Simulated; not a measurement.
**Run report: Ir, single-point calculation**

Ir (Fm-3m, 1 atom in the cell), computed with DFT, r2SCAN, plane waves, PAW, no spin polarisation.

Figures and captions count atoms from 1; the log counts them from 0 in places.

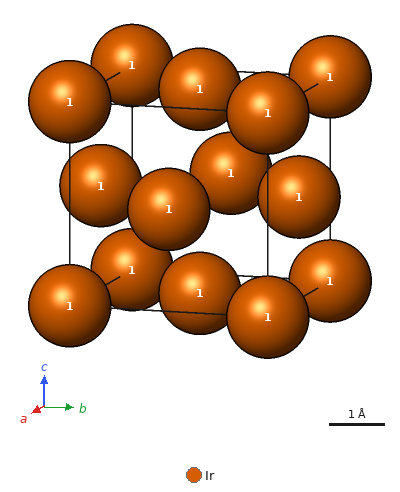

Fig. 1: The structure (spheres-only view of the cell 4 times as large as that of the calculation, set on its symmetry axes, seen slightly off an axis; atoms are numbered from 1 in the order of the input). An atom can appear more than once, as a periodic image.

### Key numbers

```csv
quantity,value
outcome,converged
space group (tolerance 0.01 Å),Fm-3m (225)
electrons treated,17
free energy,−11948.7144 eV
Fermi energy,25.554 eV
pressure,1.51 GPa
largest force (length of the vector),under 0.001 eV/Å
hardware,"4 threads of Arm Neoverse V1, 24 GiB of memory available, shared host"
wall time,1.7 s (CPU time 5.6 s)
peak memory,0.33 GiB
```

### Notes

Settings chosen away from the usual ones: scf.algorithm = "density_mixing". Spin–orbit coupling is left out, which matters for Ir.

### The input
```yaml
crystal:
  lattice:
    - [0.0, 1.9200010851, 1.9200010851]
    - [1.9200010851, 0.0, 1.9200010851]
    - [1.9200010851, 1.9200010851, 0.0]
  atoms:
    - { symbol: Ir, position: [0.0, 0.0, 0.0] }
basis:
  ecutwfc: 500
  ecutrho_ratio: 4
kpoints:
  mp_grid: { grid: [16, 16, 16] }
hamiltonian:
  xc: r2scan
scf:
  occupations: { method: gaussian, width: 0.05 }
  algorithm: density_mixing
output:
  forces: true
  stress: true
  write_density: true
  write_potential: true
  elf: true
  volumetric_format: npy
```

Command:
```bash
dft run input.yaml --threads 4 --pin off --max-ram 9216MiB --backend cpu --events-out ev --progress --plain --runs-dir out
```

### Output
```
Engine: dft, aarch64-unknown-linux-gnu
Pseudopotentials: kind: paw
Pseudopotential: Ir, paw, valence charge 17, recommended cutoff 500 eV (meta_gga), Ir.paw
Functional definition: r2SCAN
  parameter k0 = 0.174
  parameter k1 = 0.065
  parameter a1 = 4.9479
  exchange = r2scan_x(k0 = k0, k1 = k1, a1 = a1)
  correlation = r2scan_c
Crystal: 1 atoms, lattice volume = 14.156 Å³
Basis set: ecut = 500 eV, 339 PW (Γ), exchange–correlation on 80×80×80 points (64 copies of the dense FFT grid, shifted against one another)
Bands: 13, of which v1, the nominal top of the filled ones, is band 9 counted from 1 (8 counted from 0)
Symmetry: 48 space group operations
Space group: Fm-3m (ITA 225), of the structure as read, at distance tolerance 2.4e-5 Å
k-points: 145 of 4096
Non-local potential: Ir, projectors of the file, l = 0: 3, l = 1: 2, l = 2: 2, l = 3: 1
PAW form: soft (Blöchl's): semilocal exchange-correlation on the pseudo side does not see the compensation charge
PAW frozen core: Ir, regenerated for the run's functional (the file was generated under x = pbe(κ = 0.804, μ = 0.2195149727645171), c = pbe(β = 0.06672455060314922))
PAW one-centre angular grid: Ir, 590 points (default); XC on 160 Gauss nodes
Initial density: superposition of atomic densities (neutral atoms: chi_scale 0, normalization atom), corrected by the library's trained network
Initial wavefunctions: pseudopotential atomic-orbital guess
Functional: x = r2scan, c = r2scan; τ floored in thin density (d = 2e-4 eV/Å³)
SCF iter   1: F=—  HF=-11948.687267 eV  |F-HF|=—  |Δ(HF+E_count)|=         —  Δρ=1.16e-2  dr2=8.94e-3  dr2_τ=3.81e-2  ethr=1.77e-3  ⟨swp⟩=5.3  Hψ=10963  notcnv=0
preconditioner: auto → none  [metal: Δε(μ)=0.040 eV  Ē_g=14.924 eV  σ=0.050 eV  W_gap=0.42  n_scr=0 (ndim 8)  ℏωp=29.6 eV  f_vac=0.000  D(μ)=1.41/eV (n_scr^D=14)]
SCF iter   2: F=—  HF=-11948.713617 eV  |F-HF|=—  |Δ(HF+E_count)|=   2.64e-2  Δρ=5.33e-3  dr2=9.10e-4  dr2_τ=5.05e-4  ethr=5.26e-5  ⟨swp⟩=2.0  Hψ=4265  notcnv=0  defer=76
SCF iter   3: F=—  HF=-11948.714290 eV  |F-HF|=—  |Δ(HF+E_count)|=   6.73e-4  Δρ=1.76e-3  dr2=9.56e-5  dr2_τ=2.86e-5  ethr=5.35e-6  ⟨swp⟩=2.0  Hψ=2350  notcnv=0  defer=76
SCF iter   4: F=—  HF=-11948.714374 eV  |F-HF|=—  |Δ(HF+E_count)|=   8.47e-5  Δρ=1.39e-4  dr2=1.05e-6  dr2_τ=1.17e-7  ethr=5.62e-7  ⟨swp⟩=2.3  Hψ=2665  notcnv=0  defer=76
SCF iter   5: F=—  HF=-11948.714375 eV  |F-HF|=—  |Δ(HF+E_count)|=   7.55e-7  Δρ=3.67e-5  dr2=1.10e-7  dr2_τ=1.64e-8  ethr=6.17e-9  ⟨swp⟩=2.0  Hψ=2747  notcnv=0  defer=76
SCF iter   6: F=-11948.714375 eV  HF=-11948.714375 eV  |F-HF|=3.27e-11  |Δ(HF+E_count)|=   3.57e-8  Δρ=1.12e-5  dr2=1.16e-8  dr2_τ=1.04e-9  ethr=5.88e-10  ⟨swp⟩=8.9  Hψ=10579  notcnv=0
SCF 1 converged in 6 iterations: F = -11948.714375 eV  dr2 = 1.16e-8
  greatest PAW one-centre occupation: 1.000 electrons in one spin orbital (limit 2), on the Ir atom at site 0 (counted from 0), in its partial waves of l = 0
```

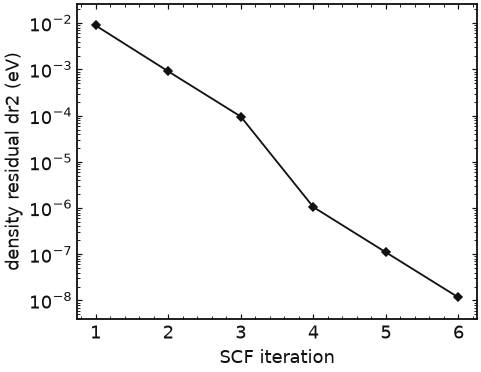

Fig. 2: Convergence of the self-consistent field: density residual dr2 against the SCF iteration. The residual falls at every step.

```
SCF converged after 6 iterations
Free energy (F): -11948.714375 eV
Harris-Foulkes:  -11948.714375 eV  (|F-HF|=3.27e-11)
Internal energy: -11948.712603 eV  (E = F + TS)
E sigma→0 (E₀):  -11948.713489 eV
Entropy (-TS):   -0.001772 eV (-1.772 meV/atom)
Fermi energy:    25.553771 eV
--- Per-component energies (eV) ---
  E_band       = -100.822084
  E_kinetic    = 623.743119
  E_local      = -1067.102865  (includes V_loc(G=0)·N_el)
  E_nonlocal   = 73.974023
  E_hartree    = 410.640068
  E_xc         = -255.554599
  E_vxc        = -333.696083  (∫ρ·V_xc dr)
  E_paw        = -9249.735870  (= ΣΔE_a)
  E_vpaw       = -239.729937  (= ΣTr[D̂ρ^β])
  E_aug_tail   = -0.000019  (compensation charges beyond the density's cutoff)
  E_vtau       = 20.713181  (kinetic-family band-sum trace: ∫τ·v_τ [+ j·A + Jᵃ·Aᵃ] dr)
  E_ewald      = -2484.359567
  E_core_change = -0.316894  (= ΣΔE_core)
  E_smearing   = -0.001772  (= −TS)
  E_closure    = 0.000000  (closes the sum)
  Σ components = -11948.714375   (vs F -11948.714375, Δ=0.00e0)
--- Forces (eV/Å), atoms counted from 1 ---
  atom   1  Ir    -0.00000000    -0.00000000     0.00000000
  max |Σ_I F_I| component: 3.49e-32 eV/Å
--- Stress (GPa, compression-positive) ---
        1.512652       0.000000      -0.000000
       -0.000000       1.512652       0.000000
        0.000000       0.000000       1.512652
  P = ⅓ Tr σ = 1.5127 GPa (15.127 kbar)
--- Band table (eV; the first three rows and the last of 145) ---
  k-point 0: bands = ["-69.3675", "-25.1990", "-25.1990", "-25.1990", "14.0590", "21.5655", "21.5655", "21.5655", "24.2781", "24.2781", "39.8177", "45.6103", "45.6103"]
  k-point 1: bands = ["-69.3646", "-25.2326", "-25.2036", "-25.2036", "14.2418", "21.4671", "21.6436", "21.6436", "24.2274", "24.2274", "40.1317", "44.8183", "45.9112"]
  k-point 2: bands = ["-69.3565", "-25.3277", "-25.2165", "-25.2165", "14.7648", "21.2267", "21.8380", "21.8380", "24.1304", "24.1304", "40.9704", "43.2519", "46.7831"]
  k-point 144: bands = ["-69.2676", "-25.7590", "-25.7590", "-25.5210", "19.0811", "20.5160", "20.5160", "23.6614", "27.1561", "34.2027", "35.0147", "35.0147", "39.4949"]
```

### File rho_z.tsv
```
# z_ang	rho[e/angstrom^3]
# format = dft-planar-average/11
# lattice	0.000000000	1.920001085	1.920001085
# lattice	1.920001085	0.000000000	1.920001085
# lattice	1.920001085	1.920001085	0.000000000
# sites	1
# site	77	0.000000000	0.000000000	0.000000000
0.000000	2.218323e0
0.135765	2.169700e0
0.271529	2.018679e0
0.407294	1.764897e0
0.543058	1.436508e0
0.678823	1.092359e0
0.814587	7.954676e-1
0.950352	5.829725e-1
1.086117	4.568693e-1
1.221881	3.946776e-1
1.357646	3.758402e-1
1.493410	3.946776e-1
1.629175	4.568693e-1
1.764940	5.829725e-1
1.900704	7.954676e-1
2.036469	1.092359e0
2.172233	1.436508e0
2.307998	1.764897e0
2.443762	2.018679e0
2.579527	2.169700e0
```

### File v_z.tsv
```
# z_ang	v_es[eV]	v_tot[eV]
# format = dft-planar-average/11
# xc	r2scan
# density_cutoff_ev	2000
# datasets	Ir=:simpson_from_first_knot:soft:shift=0
# lattice	0.000000000	1.920001085	1.920001085
# lattice	1.920001085	0.000000000	1.920001085
# lattice	1.920001085	1.920001085	0.000000000
# sites	1
# site	77	0.000000000	0.000000000	0.000000000
0.000000	9.325061e-1	-1.829044e1
0.135765	1.468958e0	-1.763887e1
0.271529	3.020220e0	-1.571589e1
0.407294	5.436285e0	-1.263973e1
0.543058	8.521129e0	-8.583894e0
0.678823	1.204111e1	-3.806090e0
0.814587	1.568592e1	1.112812e0
0.950352	1.903761e1	5.502497e0
1.086117	2.164366e1	8.942051e0
1.221881	2.319827e1	1.103361e1
1.357646	2.368917e1	1.168222e1
1.493410	2.319827e1	1.103361e1
1.629175	2.164366e1	8.942051e0
1.764940	1.903761e1	5.502497e0
1.900704	1.568592e1	1.112812e0
2.036469	1.204111e1	-3.806090e0
2.172233	8.521129e0	-8.583894e0
2.307998	5.436285e0	-1.263973e1
2.443762	3.020220e0	-1.571589e1
2.579527	1.468958e0	-1.763887e1
```

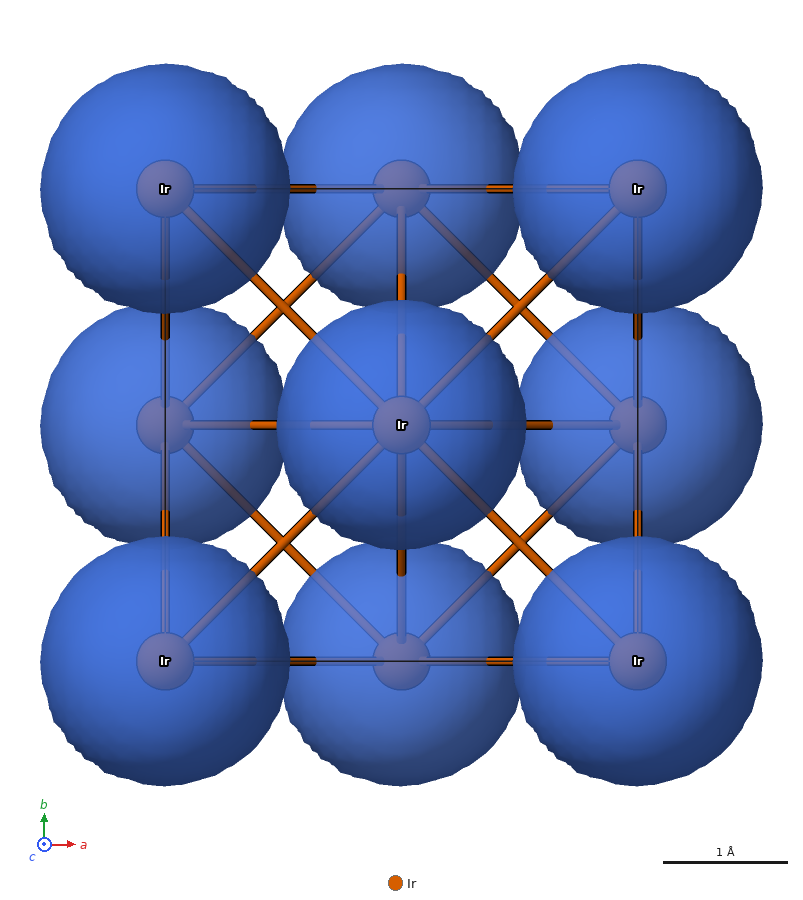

Fig. 3: Isosurface of the valence electron density at 0.8 e/Å³ (blue), seen along the c axis. Sticks mark near contacts. The outline is the cell set on symmetry axes. At this value the density breaks into separate islands; it holds about 75 % of the electrons treated as valence (semicore included). It is pinched off along the Ir–Ir (2.72 Å) contacts. On the grid the lowest density along these lines, outside the cores, is 0.44 e/Å³ (Ir–Ir, 2.72 Å). In a PAW calculation such maps are meaningful between the atoms, not at the nuclei.

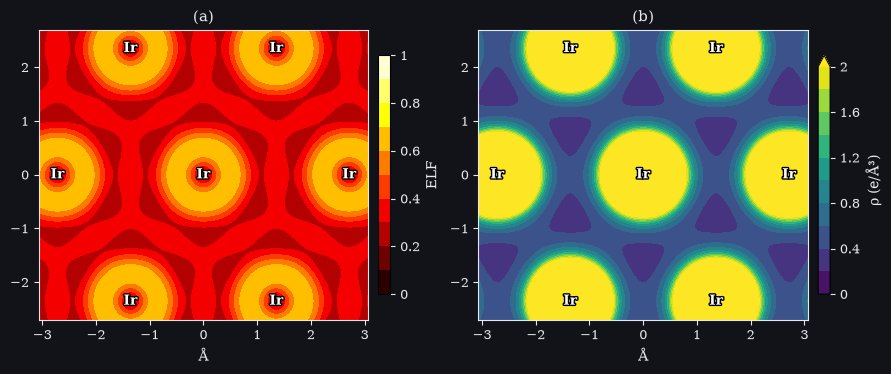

Fig. 4: (a) electron localisation function; (b) valence charge density (pseudo) on the (111) plane of the conventional cell. Atoms in the plane: Ir. Away from the nuclei the density in this plane falls to 0.33 e/Å³ at its lowest. The strong features right at Ir lie inside the PAW spheres (semicore, d or f shells) and say nothing about bonding.
